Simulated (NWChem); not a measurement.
# Single-point calculation of P4

- system: P4
- method: TPSS/6-31G*, RKS (NWChem 7.3.0)

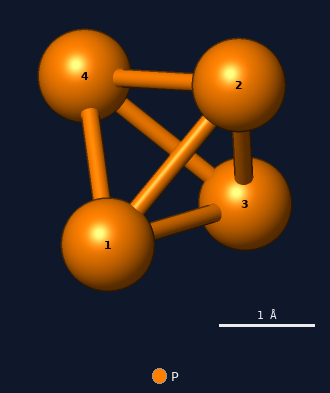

Figure 1. The structure as given in the input (ball-and-stick view, seen at a tilt; atoms are numbered from 1 in the order of the input).

## Input file
```
start p4
title "P4"
memory stack 880 mb heap 220 mb global 1100 mb
charge 0

geometry units angstrom noautosym nocenter noautoz
   P    -0.724800   -0.100000    1.119380
   P     1.294900    0.109800    0.315680
   P    -0.185000   -1.091700   -0.749820
   P    -0.385100    1.081900   -0.685220
end

basis spherical bse
   * library 6-31G*
end

dft
   xc xtpss03 ctpss03
   mult 1
   grid fine
   convergence energy 1e-08
   maxiter 100
   mulliken
   noprint "final vectors analysis"
end

task dft energy
```

Run on 1 thread of AMD EPYC (Zen 5), 16 GiB of memory available, shared host.

Run as:
```bash
nwchem p4.nw > p4.out
```

## The program's output
```
Northwest Computational Chemistry Package (NWChem) 7.3.0
             --------------------------------------------------------

           Job information
           ---------------

    nwchem branch   = 7.3.0
    use scalapack   = T
    input           = p4.nw
    prefix          = p4.
    data base       = ./p4.db
    status          = startup
    nproc           =        1

           Memory information
           ------------------

    heap     =     28835840 doubles =      220.0 Mbytes
    stack    =    115343357 doubles =      880.0 Mbytes
    global   =    144179200 doubles =     1100.0 Mbytes (distinct from heap & stack)
    total    =    288358397 doubles =     2200.0 Mbytes
    verify   = yes
    hardfail = no

           Directory information
           ---------------------

  0 permanent = .
  0 scratch   = .

                                NWChem Input Module
                                -------------------

                                        P4
                                        --

 Scaling coordinates for geometry "geometry" by  1.889725989
 (inverse scale =  0.529177249)

                             Geometry "geometry" -> ""
                             -------------------------

 Output coordinates in angstroms (scale by  1.889725989 to convert to a.u.)

  No.       Tag          Charge          X              Y              Z
 ---- ---------------- ---------- -------------- -------------- --------------
    1 P                   15.0000    -0.72480000    -0.10000000     1.11938000
    2 P                   15.0000     1.29490000     0.10980000     0.31568000
    3 P                   15.0000    -0.18500000    -1.09170000    -0.74982000
    4 P                   15.0000    -0.38510000     1.08190000    -0.68522000

      Atomic Mass
      -----------

      P                 30.973760

 Effective nuclear repulsion energy (a.u.)     327.1324478904

            Nuclear Dipole moment (a.u.)
            ----------------------------
        X                 Y               Z
 ---------------- ---------------- ----------------
     0.0000000000     0.0000000000     0.0005669178

            XYZ format geometry
            -------------------
     4
 geometry
 P                    -0.72480000    -0.10000000     1.11938000
 P                     1.29490000     0.10980000     0.31568000
 P                    -0.18500000    -1.09170000    -0.74982000
 P                    -0.38510000     1.08190000    -0.68522000

 ==============================================================================
                                internuclear distances
 ------------------------------------------------------------------------------
       center one      |      center two      | atomic units |  angstroms
 ------------------------------------------------------------------------------
    2 P                |   1 P                |     4.12685  |     2.18384
    3 P                |   1 P                |     4.12669  |     2.18375
    3 P                |   2 P                |     4.12679  |     2.18380
    4 P                |   1 P                |     4.12673  |     2.18377
    4 P                |   2 P                |     4.12687  |     2.18385
    4 P                |   3 P                |     4.12668  |     2.18375
 ------------------------------------------------------------------------------
                         number of included internuclear distances:          6
 ==============================================================================

 ==============================================================================
                                 internuclear angles
 ------------------------------------------------------------------------------
        center 1       |       center 2       |       center 3       |  degrees
 ------------------------------------------------------------------------------
    1 P                |   3 P                |   2 P                |    60.00
    2 P                |   1 P                |   4 P                |    60.00
    1 P                |   3 P                |   4 P                |    60.00
    2 P                |   3 P                |   1 P                |    60.00
    2 P                |   1 P                |   4 P                |    60.00
    2 P                |   3 P                |   4 P                |    60.00
    1 P                |   3 P                |   2 P                |    60.00
    1 P                |   3 P                |   4 P                |    60.00
    2 P                |   3 P                |   4 P                |    60.00
    4 P                |   1 P                |   2 P                |    60.00
    4 P                |   3 P                |   1 P                |    60.00
    4 P                |   3 P                |   2 P                |    60.00
 ------------------------------------------------------------------------------
                            number of included internuclear angles:         12
 ==============================================================================

 Summary of "ao basis" -> "" (spherical)
 ------------------------------------------------------------------------------
       Tag                 Description            Shells   Functions and Types
 ---------------- ------------------------------  ------  ---------------------
 *                           6-31G*                   on all atoms

                                 NWChem DFT Module
                                 -----------------

                                        P4

                      Basis "ao basis" -> "ao basis" (spherical)
                      -----
  [basis functions not shown]

 Summary of "ao basis" -> "ao basis" (spherical)
 ------------------------------------------------------------------------------
       Tag                 Description            Shells   Functions and Types
 ---------------- ------------------------------  ------  ---------------------
 P                           6-31G*                  8       18   4s3p1d

 Summary of "ao basis" -> "ao basis" (spherical)
 ------------------------------------------------------------------------------
       Tag                 Description            Shells   Functions and Types
 ---------------- ------------------------------  ------  ---------------------
 P                           6-31G*                  8       18   4s3p1d

  Caching 1-el integrals
  itol2e modified to match energy
  convergence criterion.
  tol_rho modified to match energy
  convergence criterion.

            General Information
            -------------------
          SCF calculation type: DFT
          Wavefunction type:  closed shell.
          No. of atoms     :     4
          No. of electrons :    60
           Alpha electrons :    30
            Beta electrons :    30
          Charge           :     0
          Spin multiplicity:     1
          Use of symmetry is: off; symmetry adaption is: off
          Maximum number of iterations: 100
          AO basis - number of functions:    72
                     number of shells:    32
          Convergence on energy requested:  1.00D-08
          Convergence on density requested:  1.00D-05
          Convergence on gradient requested:  5.00D-04

              XC Information
              --------------
                  TPSS metaGGA Exchange Functional  1.000
             TPSS03 metaGGA Correlation Functional  1.000

             Grid Information
             ----------------
          Grid used for XC integration:  fine
          Radial quadrature: Mura-Knowles
          Angular quadrature: Lebedev.
          Tag              B.-S. Rad. Rad. Pts. Rad. Cut. Ang. Pts.
          ---              ---------- --------- --------- ---------
          P                   1.00      123           9.0       770
          Grid pruning is: on
          Number of quadrature shells:   492
          Spatial weights used:  Erf1

          Convergence Information
          -----------------------
          Convergence aids based upon iterative change in
          total energy or number of iterations.
          Levelshifting, if invoked, occurs when the
          HOMO/LUMO gap drops below (HL_TOL):  1.00D-02
          DIIS, if invoked, will attempt to extrapolate
          using up to (NFOCK): 10 stored Fock matrices.

                    Damping( 0%)  Levelshifting(0.5)       DIIS
                  --------------- ------------------- ---------------
          dE  on:    start            ASAP                start
          dE off:    2 iters        100 iters           100 iters

      Screening Tolerance Information
      -------------------------------
          Density screening/tol_rho:  1.00D-11
          AO Gaussian exp screening on grid/accAOfunc:  18
          CD Gaussian exp screening on grid/accCDfunc:  20
          XC Gaussian exp screening on grid/accXCfunc:  20
          Schwarz screening/accCoul:  1.00D-09

      Superposition of Atomic Density Guess
      -------------------------------------

 Sum of atomic energies:       -1362.52050746

      Non-variational initial energy
      ------------------------------

 Total energy =   -1364.075677
 1-e energy   =   -2538.549839
 2-e energy   =     847.341715
 HOMO         =      -0.274742
 LUMO         =       0.032561

   Time after variat. SCF:      0.3

     ---------------------------------------------
      Total Density - Mulliken Population Analysis
     ---------------------------------------------

    Atom       Charge   Shell Charges
 -----------   ------   -------------------------------------------------------
    1 P   15    15.00   2.00  2.00  5.98  1.23  2.11  0.71  0.90  0.08
    2 P   15    15.00   2.00  2.00  5.98  1.23  2.11  0.71  0.90  0.08
    3 P   15    15.00   2.00  2.00  5.98  1.23  2.11  0.71  0.90  0.08
    4 P   15    15.00   2.00  2.00  5.98  1.23  2.11  0.71  0.90  0.08
   Time prior to 1st pass:      0.3

 Grid_pts file          = ./p4.gridpts.0
 Record size in doubles =  12289        No. of grid_pts per rec  =   3070
 Max. records in memory =    137        Max. recs in file   = *********

           Memory utilization after 1st SCF pass:
           Heap Space remaining (MW):        0.00                  58
          Stack Space remaining (MW):      115.34           115342820

   convergence    iter        energy       DeltaE   RMS-Dens  Diis-err    time
 ---------------- ----- ----------------- --------- --------- ---------  ------
 d= 0,ls=0.0,diis     1  -1365.4340007549 -1.69D+03  1.40D-02  3.11D-01     1.1
 d= 0,ls=0.0,diis     2  -1365.4291035468  4.90D-03  8.25D-03  2.70D-01     1.9
 d= 0,ls=0.0,diis     3  -1365.4738108930 -4.47D-02  1.54D-03  1.70D-02     2.7
 d= 0,ls=0.0,diis     4  -1365.4766275928 -2.82D-03  1.61D-04  1.74D-05     3.6
 d= 0,ls=0.0,diis     5  -1365.4766312988 -3.71D-06  1.86D-05  3.92D-07     4.4
 d= 0,ls=0.0,diis     6  -1365.4766313665 -6.77D-08  1.61D-06  1.64D-09     5.2
 d= 0,ls=0.0,diis     7  -1365.4766313659  5.34D-10  1.04D-06  4.41D-09     6.0

         Total DFT energy =    -1365.476631365941
      One electron energy =    -2540.206737213026
           Coulomb energy =      940.782327613056
    Exchange-Corr. energy =      -93.184669656402
 Nuclear repulsion energy =      327.132447890431

 Numeric. integr. density =       60.000000075765

     Total iterative time =      5.8s

     ---------------------------------------------
      Total Density - Mulliken Population Analysis
     ---------------------------------------------

    Atom       Charge   Shell Charges
 -----------   ------   -------------------------------------------------------
    1 P   15    15.00   2.00  2.00  5.96  1.27  2.30  0.71  0.65  0.11
    2 P   15    15.00   2.00  2.00  5.96  1.27  2.30  0.71  0.65  0.11
    3 P   15    15.00   2.00  2.00  5.96  1.27  2.30  0.71  0.65  0.11
    4 P   15    15.00   2.00  2.00  5.96  1.27  2.30  0.71  0.65  0.11

     -------------------------------------------
      Total Density - Lowdin Population Analysis
     -------------------------------------------

    Atom       Charge   Shell Charges
 -----------   ------   -------------------------------------------------------
    1 P   15    15.00   2.00  1.99  5.88  1.05  2.11  0.61  1.23  0.13
    2 P   15    15.00   2.00  1.99  5.88  1.05  2.11  0.61  1.23  0.13
    3 P   15    15.00   2.00  1.99  5.88  1.05  2.11  0.61  1.23  0.13
    4 P   15    15.00   2.00  1.99  5.88  1.05  2.11  0.61  1.23  0.13

 center of mass
 --------------
 x =   0.00000000 y =   0.00000000 z =   0.00000945

 moments of inertia (a.u.)
 ------------------
         527.472965159812           0.001677942913          -0.004682091201
           0.001677942913         527.501228045322           0.004132363035
          -0.004682091201           0.004132363035         527.495765329065

     Multipole analysis of the density
     ---------------------------------

     L   x y z        total         alpha         beta         nuclear
     -   - - -        -----         -----         ----         -------
     0   0 0 0     -0.000000    -30.000000    -30.000000     60.000000

     1   1 0 0     -0.000011     -0.000005     -0.000005      0.000000
     1   0 1 0     -0.000005     -0.000003     -0.000003      0.000000
     1   0 0 1     -0.000004     -0.000286     -0.000286      0.000567

     2   2 0 0    -38.230827    -82.982865    -82.982865    127.734902
     2   1 1 0     -0.000053      0.000380      0.000380     -0.000813
     2   1 0 1      0.000110     -0.001079     -0.001079      0.002267
     2   0 2 0    -38.231496    -82.976356    -82.976356    127.721215
     2   0 1 1     -0.000092      0.000955      0.000955     -0.002001
     2   0 0 2    -38.231361    -82.977611    -82.977611    127.723861

 Task  times  cpu:        6.0s     wall:        6.0s
 Total times  cpu:        6.0s     wall:        6.0s
```

## Results in brief

```json
{"quantity": "outcome", "value": "converged"}
{"quantity": "total energy", "value": "−1365.476631 hartree"}
{"quantity": "basis functions", "value": "72"}
{"quantity": "dipole moment", "value": "0.00 D"}
{"quantity": "wall time", "value": "6.6 s"}
{"quantity": "peak memory", "value": "0.12 GiB"}
```
